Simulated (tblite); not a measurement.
# Run report: C4H5Si (charge +1), frequency calculation

The run: frequency calculation of C4H5Si, charge +1. Method and program: GFN2-xTB harmonic vibrations, gas phase (tblite 0.8.0).

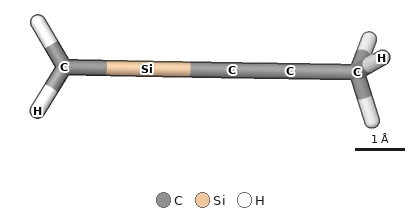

Figure 1. The structure (stick view, seen at a tilt).

## The input
```
{"job": {"kind": "ir", "xc": "GFN2-xTB", "basis": "xTB"}, "charge": 1, "multiplicity": 1}
C      3.883098    -0.418243    -0.091318
C      2.575227     0.117992    -0.016846
C      1.446873     0.581161     0.041678
Si    -0.208699     1.262441     0.135569
C     -1.810599     1.927862     0.226790
H      4.567514     0.323873    -0.505849
H      3.888483    -1.300111    -0.734344
H      4.229676    -0.704197     0.903081
H     -1.974541     2.942965     0.563401
H     -2.680310     1.342054    -0.039826
```

The first line tells a small driver script what to run in tblite; the rest is the geometry in Å.

Run on 1 CPU thread, shared host.

Command:
```bash
OMP_NUM_THREADS=1 python <driver script> task.json out
```

## The program's output
```
mode    cm-1     km/mol
  1     -12.1      0.02
  2      79.3     31.96
  3      99.6      0.24
  4     131.6     71.52
  5     267.3     32.56
  6     307.0      0.01
  7     334.1      5.09
  8     351.1      0.90
  9     562.5     40.44
 10     747.2     57.80
 11     967.2     21.94
 12     970.0     22.26
 13    1097.4     26.75
 14    1223.6      0.82
 15    1326.7    122.32
 16    1365.5     37.79
 17    1368.5     29.72
 18    1368.8     29.10
 19    2228.2    920.50
 20    2996.3      3.70
 21    2998.0      3.71
 22    3004.5     21.58
 23    3018.1    111.65
 24    3058.1     39.70
ZPE 178.737  H(298)-E 202.182  G(298)-E 96.223 kJ/mol  S 355.39 J/(mol K)
```

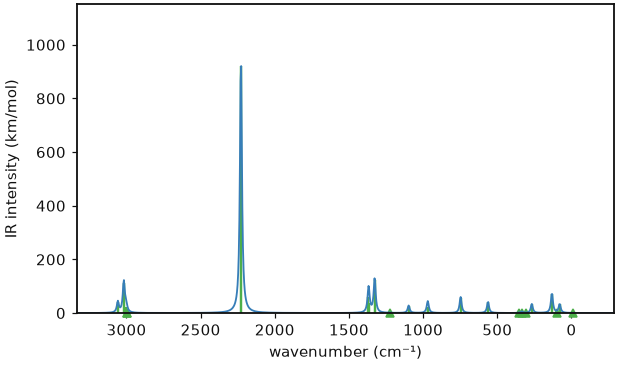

Figure 2. Harmonic infrared spectrum, unscaled: sticks (degenerate modes added up, dark ones marked on the axis) with a Lorentzian envelope of 16 cm⁻¹ full width, scaled to the tallest stick; imaginary modes are drawn at negative wavenumbers. 24 modes from 12i to 3058 cm⁻¹, 1 imaginary beyond 8i (12i cm⁻¹): not a clean minimum; so soft a mode can be a shallow saddle, an incomplete relaxation or noise of the force constants. The strongest line is at 2228 cm⁻¹ (920 km/mol).

## Summary

- outcome: converged
- total energy: −334.2234 eV
- zero-point energy: 42.7190 kcal/mol
- peak memory: 0.37 GiB

Run time: the GFN2-xTB harmonic vibrations run behind this (10 atoms in its input) took 0.39 s of wall time on one thread of Intel Xeon Platinum 8259CL. The machine was shared with other jobs.
